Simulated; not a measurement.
# How methods differ on SiNH2Cl (SMILES N[Si]Cl)

The species is SiNH2Cl (5 atoms), meant as a singlet with charge 0. SMILES: `N[Si]Cl`. Geometry: relaxed at PBE0-D4/def2-TZVP. This is one conformer, not always the lowest.

```xyz
5

N    -0.1482    0.5834   -0.2339
Si   -0.1162   -0.3418    1.1926
Cl    0.6490   -2.1245    0.3773
H    -0.4733    1.5386   -0.2274
H     0.1386    0.2706   -1.1500
```

Quantity: the energy change with the N1–H4 bond stretched from 1.009 to 2.523 Å, in eV. The values are calculated.

```tsv
level	kind	program	value (eV)	less FCI/STO-3G	CPU time (all runs)
HF/STO-3G (restricted)	Hartree–Fock	unnamed code	10.52	+4.98	0.46 s
BLYP/STO-3G (restricted)	GGA	unnamed code	6.58	+1.04	4 s
r2SCAN/STO-3G (restricted)	meta-GGA	unnamed code	7.35	+1.81	8.2 s
r2SCAN0/STO-3G (restricted)	hybrid meta-GGA	unnamed code	8.29	+2.75	6.9 s
wB97X/STO-3G (restricted)	range-separated hybrid	unnamed code	8.61	+3.07	13 s
RPA@PBE/STO-3G (restricted)	RPA	unnamed code	6.40	+0.86	6.8 s
CCSD(T)/STO-3G (restricted)	coupled cluster or CI	unnamed code	5.50	-0.04	0.61 s
FCI/STO-3G	exact in the basis	unnamed code	5.54	0.00	56 s
```

FCI/STO-3G is exact within its basis and frozen core, so for wave-function methods in that basis the difference is their error; functionals converge differently with the basis, so for them it is only a difference. Spin-restricted single references rise too steeply as a bond breaks, Hartree–Fock most of all. Perturbation and coupled-cluster corrections on them can overshoot downwards. The first shape isn't each level's own minimum. The values span 5.50 to 10.52 eV. All rows use very small basis sets, so even the best lies far from the true value. Times are those of the runs behind each value, whatever else they computed, on shared processors: orders of magnitude only.

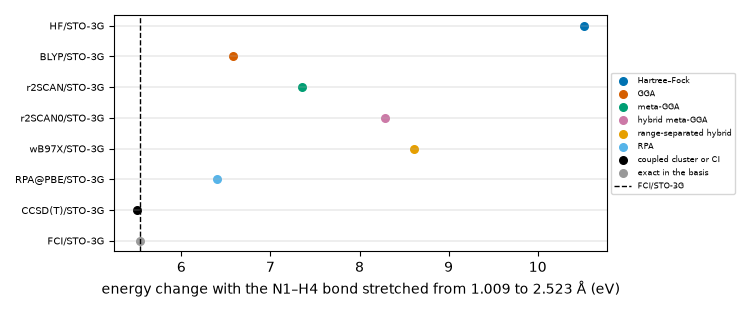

The values of the table, level by level.

Hardware for the timed runs behind this: one thread of Arm Neoverse V1. The hosts were shared with other jobs. The program was a development build.
